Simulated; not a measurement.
A series of calculations on C₂H₆BNO

**1. Relaxation**

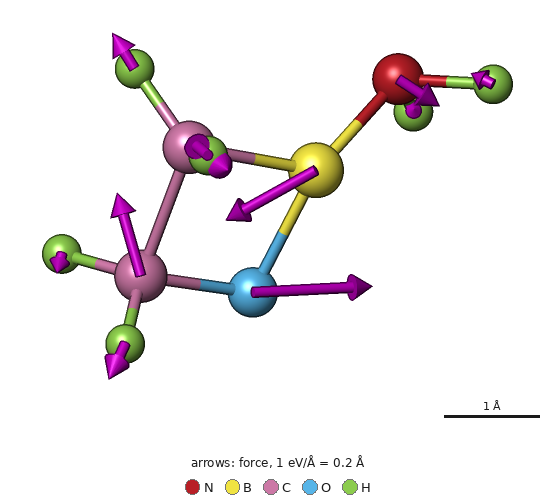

Starting geometry of C2H6BNO with the computed forces as purple arrows. A ball-and-stick model, seen from a free direction.

The run was meant to prepare an end point of a later path (torsion) calculation, from a guessed geometry; whether the relaxed structure still is that end point isn't judged here.

Theory: RKS PBE0-D4/STO-3G.

Input
```yaml
crystal:
  periodic: [false, false, false]
  atoms:
    - { symbol: "N", position_ang: [-1.6439, 1.2133, 0.129] }
    - { symbol: B, position_ang: [-0.3133, 0.6267, 0.1658] }
    - { symbol: C, position_ang: [0.1348, -0.8462, 0.5453] }
    - { symbol: C, position_ang: [1.2598, -0.7145, -0.5046] }
    - { symbol: O, position_ang: [0.8264, 0.571, -0.8288] }
    - { symbol: H, position_ang: [-1.6927, 2.0555, 0.8086] }
    - { symbol: H, position_ang: [-1.7702, 1.691, -0.8246] }
    - { symbol: H, position_ang: [-0.5647, -1.6006, 0.3351] }
    - { symbol: H, position_ang: [0.6067, -0.8761, 1.6225] }
    - { symbol: H, position_ang: [2.2288, -0.77, -0.0877] }
    - { symbol: H, position_ang: [0.9936, -1.4071, -1.3401] }
basis:
  gaussian: { orbitals: STO-3G }
hamiltonian:
  xc: pbe0
  dispersion: d4
relax:
  f_tol: 0.015
  max_steps: 40
```

Run as
```bash
dft run input.yaml --threads 1 --pin off --max-ram 2048MiB --backend cpu --events-out ev --progress --plain --runs-dir out
```

> Is this structure relaxed? If not, where do the atoms go?

It isn't relaxed: the largest force vector, on O5, is 6.90 eV/Å. The final displacements have little in common with the starting forces (cosine between the two patterns 0.27). The energy falls by 211.2 kJ/mol in 11 geometry steps. Largest force component: 6.2 eV/Å at the start, 0.0035 eV/Å at the end. The atom that moves furthest after the best rigid fit is H6 (0.73 Å). By element the largest moves are H 0.73 Å, N 0.39 Å, O 0.33 Å, B 0.29 Å, C 0.09 Å. Some distances before and after: B2–O5 1.514 → 1.404 Å, C4–O5 1.395 → 1.489 Å, C3–H9 1.176 → 1.096 Å, N1–B2 1.455 → 1.392 Å. Bond angles that change, for instance: B2–N1–H7 108.0° → 123.8°, B2–N1–H6 109.8° → 123.2°, H6–N1–H7 101.9° → 113.0°. Cost: 17 s on 1 thread of Intel(R) Xeon(R) 6975P-C (Granite Rapids) (shared host), peak memory 0.15 GiB.

Limits of the set-up: STO-3G is a minimal basis, so the numbers are rough.

**2. Relaxation**

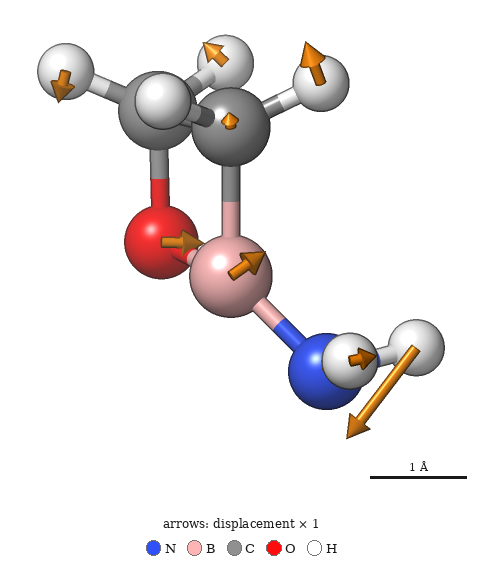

This is a relaxation of C₂H₆BNO. The starting structure is drawn; orange arrows show the displacements, at their true length. The two geometries are superimposed by the best rigid fit.

The picture is a ball-and-stick view, seen from a free direction.

The run was meant to prepare an end point of a later path (torsion) calculation, from a guessed geometry; whether the relaxed structure still is that end point isn't judged here.

Level of theory: RKS PBE0-D4/STO-3G.

Input
```yaml
crystal:
  periodic: [false, false, false]
  atoms:
    - { symbol: "N", position_ang: [-1.6439, 1.2133, 0.129] }
    - { symbol: B, position_ang: [-0.3133, 0.6267, 0.1658] }
    - { symbol: C, position_ang: [1.09269, 1.28222, -0.16242] }
    - { symbol: C, position_ang: [1.7046, 0.38479, 0.93552] }
    - { symbol: O, position_ang: [0.44932, -0.15625, 1.21301] }
    - { symbol: H, position_ang: [-1.6927, 2.0555, 0.8086] }
    - { symbol: H, position_ang: [-1.7702, 1.691, -0.8246] }
    - { symbol: H, position_ang: [1.16843, 2.3116, 0.03053] }
    - { symbol: H, position_ang: [1.48242, 0.93226, -1.21579] }
    - { symbol: H, position_ang: [2.41744, -0.30115, 0.56513] }
    - { symbol: H, position_ang: [1.99762, 1.06557, 1.77176] }
basis:
  gaussian: { orbitals: STO-3G }
hamiltonian:
  xc: pbe0
  dispersion: d4
relax:
  f_tol: 0.015
  max_steps: 40
output:
  orbitals: {}
```

Run as
```bash
dft run input.yaml --threads 1 --pin off --max-ram 2048MiB --backend cpu --events-out ev --progress --plain --runs-dir out
```

> What did the optimiser do to the structure, and how much energy did it gain?

Over 11 geometry steps the energy falls by 234.9 kJ/mol. Largest force component: 6.8 eV/Å at the start, 0.0064 eV/Å at the end. The largest move after the best rigid fit is that of H6, 1.21 Å. By element the largest moves are H 1.21 Å, B 0.47 Å, O 0.47 Å, N 0.19 Å, C 0.18 Å. Near-neighbour distances that change, for instance: B2–O5 1.514 → 1.404 Å, C4–O5 1.395 → 1.489 Å, C3–H9 1.176 → 1.096 Å, N1–B2 1.455 → 1.392 Å. Among the angles between lasting bonds that change: B2–N1–H7 108.0° → 123.3°, B2–N1–H6 109.8° → 123.7°, H6–N1–H7 101.9° → 113.0°. Cost: 18 s on 1 thread of Intel(R) Xeon(R) 6975P-C (Granite Rapids), with other jobs on the host, peak memory 0.16 GiB.

Limits of the set-up: STO-3G is a minimal basis, so the numbers are rough.

**3. Path**

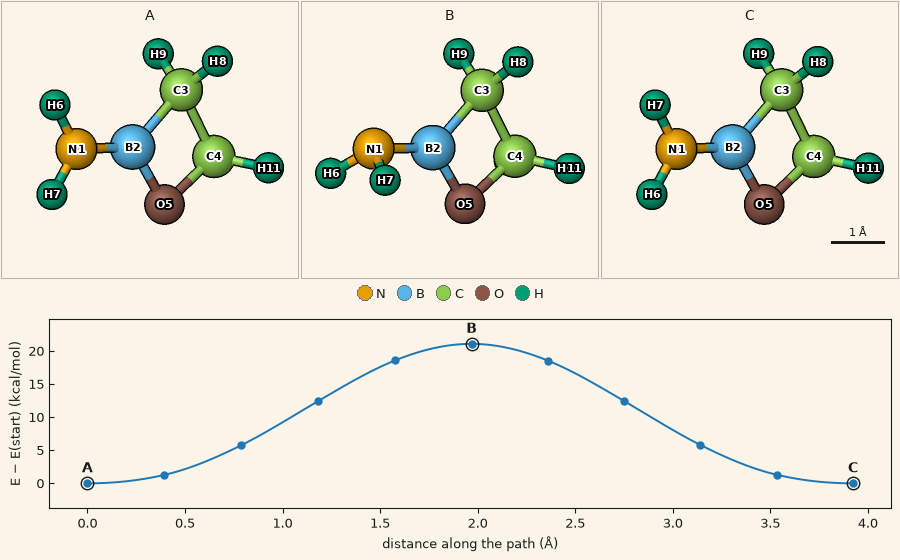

A search for the minimum-energy path of C2H6BNO by the nudged elastic band. Images are numbered from 0 (start) to 10 (end). Frames A to C are images 0, 5, 10. A ball-and-stick model, seen from a free direction.

Level of theory: RKS PBE0-D4/STO-3G. Set-up: 9 movable images; climbing image; force threshold 0.05 eV/Å; iteration limit 60; starting path through a guess of the saddle point.

Read off the barrier and say what moves.

Answer. The two ends have the same energy, and the highest point, image 5, lies 21.1 kcal/mol above the start. The motion is a rotation about the B–N bond by about 180°. No bond forms or breaks between the ends. Among the angles between lasting bonds that change up to the highest image: B–N–H 123.8° → 110.3°, B–N–H 123.2° → 110.2°. The band converged in 12 iterations, with a climbing image at the top.

Limits of the set-up: STO-3G is a minimal basis, so the numbers are rough.

The run took 2.1 min on 1 thread of Intel(R) Xeon(R) 6975P-C (Granite Rapids), on a shared host, peak memory 0.19 GiB.
